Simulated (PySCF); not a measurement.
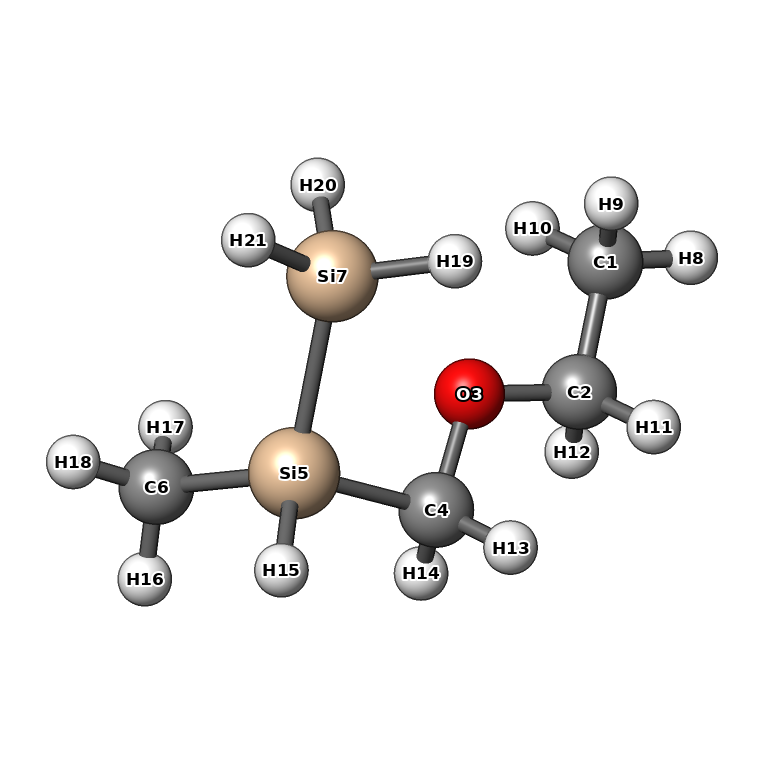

The thickness of each stick grows with its Mayer bond order. The computed structure is the end point of a GFN2-xTB optimisation. No frequency run is at hand to confirm it as a minimum. Computed with PBE0/pcSseg-1 (PySCF 2.14.0).

List the Mayer bond orders of C1–C2, C2–O3, O3–C4, C4–Si5, Si5–C6, Si5–Si7 (bonds between heavy atoms, one of each equivalent set).

```tsv
bond	Mayer order	length (Å)
C1–C2	1.07	1.520
C2–O3	0.91	1.407
O3–C4	0.88	1.416
C4–Si5	0.85	1.916
Si5–C6	0.97	1.906
Si5–Si7	0.93	2.315
```

The geometry is semi-empirical. Around Si such bond lengths and angles can be off by a tenth of an ångström or more and by several degrees, and values that hang on the shape move with them.

Timing: the PBE0/pcSseg-1 NMR shielding run behind this (21 atoms in its input) took 66 s on one thread of Arm Neoverse N1, with a peak memory of 0.85 GiB. The host was shared with other jobs.
